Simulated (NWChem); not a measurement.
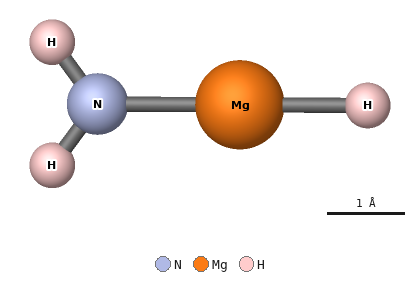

**Figure 1.** The structure (ball-and-stick view, seen on its broad side). Sticks mark near contacts.

# Property calculation, with input and output: MgNH3

The run: property calculation of MgNH3. Method and program: OLYP/6-311+G**, RKS (NWChem 7.3.0).

The geometry comes from this level: PBE0-D4/def2-TZVP.

**Input**
```
start mol
title "H3MgN OLYP"
memory total 2200 mb

geometry noautosym nocenter
  zmatrix
    N
    Mg 1 1.888208
    H 1 1.00935 2 126.56978
    H 1 1.009301 3 106.87119 2 -179.98519
    H 2 1.698086 4 161.95528 1 -179.99551
  end
end

basis spherical
  N library 6-311+G**
  Mg library 6-311+G**
  H library 6-311+G**
end

dft
  xc optx lyp
  grid fine nodisk
  print low
end

property
  quadrupole
  mulliken
end

task dft property
```

Hardware: 1 thread of Intel Xeon (Sapphire Rapids), 16 GiB of memory available, shared host.

Run as:
```bash
nwchem mol.nw > mol.out
```

**The program's output**
```
Northwest Computational Chemistry Package (NWChem) 7.3.0
             --------------------------------------------------------

           Job information
           ---------------

    nwchem branch   = 7.3.0
    use scalapack   = T
    input           = mol.nw
    prefix          = mol.
    data base       = ./mol.db
    status          = startup
    nproc           =        1

           Memory information
           ------------------

    heap     =     72089600 doubles =      550.0 Mbytes
    stack    =     72089597 doubles =      550.0 Mbytes
    global   =    144179200 doubles =     1100.0 Mbytes (distinct from heap & stack)
    total    =    288358397 doubles =     2200.0 Mbytes
    verify   = yes
    hardfail = no

           Directory information
           ---------------------

  0 permanent = .
  0 scratch   = .

                                NWChem Input Module
                                -------------------

                                    H3MgN OLYP
                                    ----------

 Scaling coordinates for geometry "geometry" by  1.889725989
 (inverse scale =  0.529177249)

                             Geometry "geometry" -> ""
                             -------------------------

 Output coordinates in angstroms (scale by  1.889725989 to convert to a.u.)

  No.       Tag          Charge          X              Y              Z
 ---- ---------------- ---------- -------------- -------------- --------------
    1 N                    7.0000     0.00000000     0.00000000     0.00000000
    2 Mg                  12.0000     0.00000000     0.00000000     1.88820800
    3 H                    1.0000     0.81064112     0.00000000    -0.60137210
    4 H                    1.0000    -0.81071456    -0.00024966    -0.60119078
    5 H                    1.0000    -0.00017807    -0.00004127     3.58629399

      Atomic Mass
      -----------

      N                 14.003070
      Mg                23.985040
      H                  1.007825

 Effective nuclear repulsion energy (a.u.)      41.0791521141

            Nuclear Dipole moment (a.u.)
            ----------------------------
        X                 Y               Z
 ---------------- ---------------- ----------------
    -0.0004752903    -0.0005497846    47.3229473866

                                Z-matrix (user)
                                --------

 Units are Angstrom for bonds and degrees for angles

      Type          Name      I     J     K     L     M      Value
      ----------- --------  ----- ----- ----- ----- ----- ----------
    1 Stretch                  2     1                       1.88821
    2 Stretch                  3     1                       1.00935
    3 Bend                     3     1     2               126.56978
    4 Stretch                  4     1                       1.00930
    5 Bend                     4     1     3               106.87119
    6 Torsion                  4     1     3     2        -179.98519
    7 Stretch                  5     2                       1.69809
    8 Bend                     5     2     4               161.95528
    9 Torsion                  5     2     4     1        -179.99551

            XYZ format geometry
            -------------------
     5
 geometry
 N                     0.00000000     0.00000000     0.00000000
 Mg                    0.00000000     0.00000000     1.88820800
 H                     0.81064112     0.00000000    -0.60137210
 H                    -0.81071456    -0.00024966    -0.60119078
 H                    -0.00017807    -0.00004127     3.58629399

 ==============================================================================
                                internuclear distances
 ------------------------------------------------------------------------------
       center one      |      center two      | atomic units |  angstroms
 ------------------------------------------------------------------------------
    2 Mg               |   1 N                |     3.56820  |     1.88821
    3 H                |   1 N                |     1.90739  |     1.00935
    4 H                |   1 N                |     1.90730  |     1.00930
    5 H                |   2 Mg               |     3.20892  |     1.69809
 ------------------------------------------------------------------------------
                         number of included internuclear distances:          4
 ==============================================================================

 ==============================================================================
                                 internuclear angles
 ------------------------------------------------------------------------------
        center 1       |       center 2       |       center 3       |  degrees
 ------------------------------------------------------------------------------
    2 Mg               |   1 N                |   3 H                |   126.57
    2 Mg               |   1 N                |   4 H                |   126.56
    3 H                |   1 N                |   4 H                |   106.87
    1 N                |   2 Mg               |   5 H                |   179.99
 ------------------------------------------------------------------------------
                            number of included internuclear angles:          4
 ==============================================================================

                      Basis "ao basis" -> "" (spherical)
                      -----
  [basis functions not shown]

 Summary of "ao basis" -> "" (spherical)
 ------------------------------------------------------------------------------
       Tag                 Description            Shells   Functions and Types
 ---------------- ------------------------------  ------  ---------------------
 N                         6-311+G**                10       22   5s4p1d
 Mg                        6-311+G**                14       30   7s6p1d
 H                         6-311+G**                 4        6   3s1p

                              NWChem Property Module
                              ----------------------

                                    H3MgN OLYP

  itol2e modified to match energy
  convergence criterion.

                                 NWChem DFT Module
                                 -----------------

                                    H3MgN OLYP

  Caching 1-el integrals
   Time after variat. SCF:      0.3
   Time prior to 1st pass:      0.3

           Memory utilization after 1st SCF pass:
           Heap Space remaining (MW):       72.09            72085968
          Stack Space remaining (MW):       72.09            72089044

   convergence    iter        energy       DeltaE   RMS-Dens  Diis-err    time
 ---------------- ----- ----------------- --------- --------- ---------  ------
 d= 0,ls=0.0,diis     1   -256.5591981193 -2.98D+02  1.56D-02  6.99D-01     0.9
 d= 0,ls=0.0,diis     2   -256.1252489624  4.34D-01  1.23D-02  3.36D+00     1.5
 d= 0,ls=0.0,diis     3   -256.6173412690 -4.92D-01  2.20D-03  8.07D-02     2.1
 d= 0,ls=0.0,diis     4   -256.6273649235 -1.00D-02  1.23D-03  2.55D-03     2.7
 d= 0,ls=0.0,diis     5   -256.6279660514 -6.01D-04  3.72D-04  4.10D-04     3.4
  Resetting Diis
 d= 0,ls=0.0,diis     6   -256.6280754359 -1.09D-04  3.08D-05  1.29D-05     4.1
 d= 0,ls=0.0,diis     7   -256.6280766076 -1.17D-06  1.61D-05  8.57D-07     4.7
 d= 0,ls=0.0,diis     8   -256.6280763363  2.71D-07  1.07D-05  3.01D-06     5.4
 d= 0,ls=0.0,diis     9   -256.6280766876 -3.51D-07  2.16D-06  1.04D-07     6.0
 d= 0,ls=0.0,diis    10   -256.6280766957 -8.11D-09  2.47D-07  6.04D-10     6.6

         Total DFT energy =     -256.628076695680
      One electron energy =     -437.900008456969
           Coulomb energy =      164.750902999560
    Exchange-Corr. energy =      -24.558123352401
 Nuclear repulsion energy =       41.079152114129

 Numeric. integr. density =       22.000000050813

     Total iterative time =      6.4s

          -----------------
          Quadrupole Moment
          -----------------

 Center of charge (in au) is the expansion point
         X =      -0.0000216 Y =      -0.0000250 Z =       2.1510431

 < R**2 > = 148.231349 a.u.  ( 1 a.u. = 0.280023 10**(-16) cm**2 )
 ( also called diamagnetic susceptibility )

   Second moments in atomic units

   Component  Electronic+nuclear     Point charges             Total
  --------------------------------------------------------------------------
      XX          -10.7393758034          0.0000000000        -10.7393758034
      YY          -14.1957900625          0.0000000000        -14.1957900625
      ZZ          -19.1004134741          0.0000000000        -19.1004134741
      XY            0.0005322153          0.0000000000          0.0005322153
      XZ            0.0006545334          0.0000000000          0.0006545334
      YZ            0.0007051159          0.0000000000          0.0007051159

   Second moments in buckingham(s)

   Component  Electronic+nuclear     Point charges             Total
  --------------------------------------------------------------------------
      XX          -14.4435046511          0.0000000000        -14.4435046511
      YY          -19.0920742087          0.0000000000        -19.0920742087
      ZZ          -25.6883561859          0.0000000000        -25.6883561859
      XY            0.0007157821          0.0000000000          0.0007157821
      XZ            0.0008802892          0.0000000000          0.0008802892
      YZ            0.0009483181          0.0000000000          0.0009483181

   Quadrupole moments in atomic units

   Component  Electronic+nuclear     Point charges             Total
  --------------------------------------------------------------------------
      XX            5.9087259649          0.0000000000          5.9087259649
      YY            0.7241045763          0.0000000000          0.7241045763
      ZZ           -6.6328305412          0.0000000000         -6.6328305412
      XY            0.0007983229          0.0000000000          0.0007983229
      XZ            0.0009818001          0.0000000000          0.0009818001
      YZ            0.0010576738          0.0000000000          0.0010576738

   Quadrupole moments in buckingham(s)

   Component  Electronic+nuclear     Point charges             Total
  --------------------------------------------------------------------------
      XX            7.9467105462          0.0000000000          7.9467105462
      YY            0.9738562098          0.0000000000          0.9738562098
      ZZ           -8.9205667559          0.0000000000         -8.9205667559
      XY            0.0010736732          0.0000000000          0.0010736732
      XZ            0.0013204338          0.0000000000          0.0013204338
      YZ            0.0014224771          0.0000000000          0.0014224771

 1 a.u. = 1.344911 Buckinghams = 1.344911 10**(-26) esu*cm**2

          ----------------------------
          Mulliken population analysis
          ----------------------------

 Total      S,P,D,... shell population
 --------------------------------
    Atom          S        P        D
 --------------------------------------------------------------------------------------
     1 N      3.51833   4.37961   0.00927
     2 Mg     4.78734   6.46052   0.12655
     3 H      0.72110   0.04694   0.00000
     4 H      0.72111   0.04695   0.00000
     5 H      1.17987   0.00240   0.00000

          ----- Total      gross population on atoms ----

              1  N    7.0     7.90721
              2  Mg  12.0    11.37441
              3  H    1.0     0.76805
              4  H    1.0     0.76806
              5  H    1.0     1.18227

          ----- Bond indices -----
  1- 1   0.00000  1- 2   0.76755  1- 3   0.93919  1- 4   0.93919  1- 5   0.00661
  2- 1   0.76755  2- 2   0.00000  2- 3   0.01167  2- 4   0.01168  2- 5   0.95626
  3- 1   0.93919  3- 2   0.01167  3- 3   0.00000  3- 4   0.00024  3- 5   0.00108
  4- 1   0.93919  4- 2   0.01168  4- 3   0.00024  4- 4   0.00000  4- 5   0.00108
  5- 1   0.00661  5- 2   0.95626  5- 3   0.00108  5- 4   0.00108  5- 5   0.00000

 Large bond indices
 ------------------
  1   N -  2   Mg   0.76755
  1   N -  3   H    0.93919
  1   N -  4   H    0.93919
  2   Mg-  5   H    0.95626

                                                                Free electrons             Valency
                              Number of         Sum of          + Bond indices         - Bond indices
                Valency     Free electrons    Bond indices     =Mulliken charge     = Net spin population
     1  N       2.65254        5.25467          2.65254           7.90721                -0.00000
     2  Mg      1.74716        9.62725          1.74716          11.37441                 0.00000
     3  H       0.95218       -0.18413          0.95218           0.76805                -0.00000
     4  H       0.95219       -0.18413          0.95219           0.76806                -0.00000
     5  H       0.96502        0.21725          0.96502           1.18227                -0.00000

 Task  times  cpu:        6.6s     wall:        6.6s
 Total times  cpu:        6.7s     wall:        6.7s
```

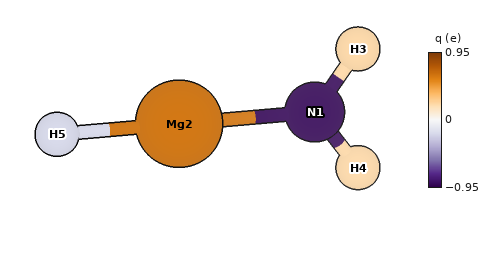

**Figure 2.** Mulliken charges, as the colour of each atom (ball-and-stick view, seen at an oblique angle; atoms are numbered from 1 in the order of the input). By element: N −0.91, Mg +0.63 and H −0.18 to +0.23 e.

**Summary**

- outcome: converged
- total energy: −256.628077 hartree
- wall time: 7.5 s
- peak memory: 0.1 GiB

**Notes**

Settings chosen away from the usual ones: grid set to fine nodisk (from fine).
